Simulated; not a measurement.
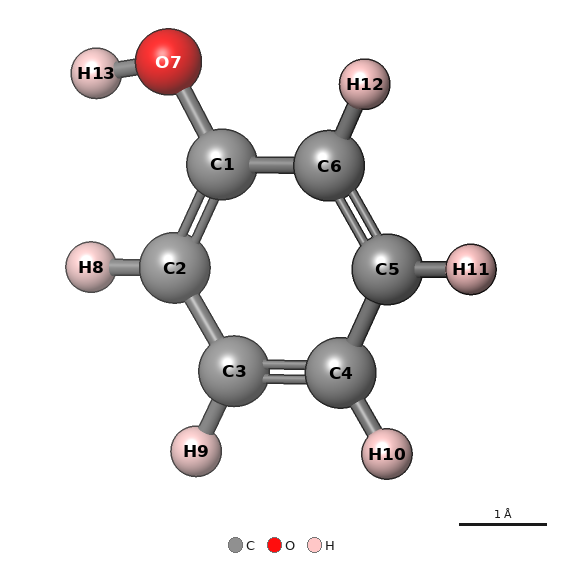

Figure made from data computed with an electronic-structure code.

Orthographic view. Distant atoms are faded towards the background colour. Geometry: a fixed input geometry, not necessarily a minimum.

Write a MOL file (V2000) with the atoms in numerical order, bonds sorted by atom number with the orders drawn, and coordinates in the frame of the picture: x right, y up, z towards the viewer, origin at the mean position.

```
C6H6O
                    3D

 13 13  0  0  0  0  0  0  0  0999 V2000
   -0.5100    1.0100   -0.1200 C   0  0  0  0  0  0  0  0  0  0  0  0
   -1.0600   -0.1900   -0.5800 C   0  0  0  0  0  0  0  0  0  0  0  0
   -0.3700   -1.3900   -0.4100 C   0  0  0  0  0  0  0  0  0  0  0  0
    0.8600   -1.4000    0.2400 C   0  0  0  0  0  0  0  0  0  0  0  0
    1.4000   -0.2000    0.7000 C   0  0  0  0  0  0  0  0  0  0  0  0
    0.7300    1.0000    0.5300 C   0  0  0  0  0  0  0  0  0  0  0  0
   -1.1400    2.2000   -0.2600 O   0  0  0  0  0  0  0  0  0  0  0  0
   -2.0300   -0.1800   -1.0900 H   0  0  0  0  0  0  0  0  0  0  0  0
   -0.8100   -2.3100   -0.7800 H   0  0  0  0  0  0  0  0  0  0  0  0
    1.4000   -2.3400    0.3800 H   0  0  0  0  0  0  0  0  0  0  0  0
    2.3700   -0.2000    1.2100 H   0  0  0  0  0  0  0  0  0  0  0  0
    1.1400    1.9400    0.8900 H   0  0  0  0  0  0  0  0  0  0  0  0
   -1.9700    2.0700   -0.7200 H   0  0  0  0  0  0  0  0  0  0  0  0
  1  2  2  0
  1  6  1  0
  1  7  1  0
  2  3  1  0
  2  8  1  0
  3  4  2  0
  3  9  1  0
  4  5  1  0
  4 10  1  0
  5  6  2  0
  5 11  1  0
  6 12  1  0
  7 13  1  0
M  END
```
